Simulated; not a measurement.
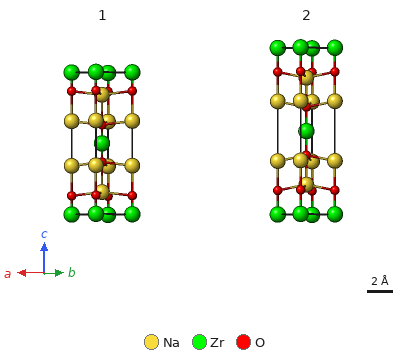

Two geometries of a crystal of Na$_{2}$ZrO$_{2}$ (a generated structure, set up in I4/mmm) (coarse preliminary run), drawn at one scale. One is the start of a relaxation, the other its converged end. The picture is a ball-and-stick view of the conventional cell (2 times the calculation's cell), seen from a free direction. Lengths and directions refer to the drawn axes.

Computed with DFT PBE, scalar-relativistic, plane waves, PAW. Set-up: plane-wave cutoff 420 eV; k-point mesh 6 × 6 × 6; occupations gaussian; smearing width 0.1 eV; no spin polarisation; cell and atoms relaxed; force threshold 0.04 eV/Å; at most 70 steps.

> Which of the two is the end point?

Structure 2 is the relaxed one. The largest moves relative to the cell, 0.30 Å, are those of Na atoms. Largest moves by element: Na 0.30 Å, O 0.18 Å. Zr stays in place. Cell: a = b 3.599 → 3.390 Å (−5.8 %), c 11.689 → 13.715 Å (+17.3 %). Volume +4.1 %. Some distances before and after: O–Zr 1.536 → 1.980 Å, Na–Zr 3.140 → 3.433 Å, Na–Na 3.341 → 3.086 Å, Zr–Zr 3.599 → 3.390 Å. Bond angles that change, for instance: O–Na–O 166.4° → 157.5°, Na–O–Na 166.4° → 157.5°, O–Na–O 96.8° → 101.3°. The space group stays I4/mmm (No. 139). Over 7 accepted moves (9 points after the start) the energy falls by 2053 meV per atom. Largest force component: 28 eV/Å at the start, 0.0077 eV/Å at the end. The pressure goes from 65.06 to 0.15 GPa. The SCF was repeated twice at an unchanged geometry on a basis and grid sized afresh for the cell, which shifted the energy by 17.3 meV per atom at most.

The PBE cell relaxation behind this (5 atoms in its input) took 35 s of wall time on one thread of Arm Neoverse V1, with a peak memory of 0.37 GiB. The command was `dft run input.yaml --threads 1 --pin off --max-ram 2560MiB --backend cpu --events-out ev --progress --plain --runs-dir out`. The host was shared, and the program was a development build.
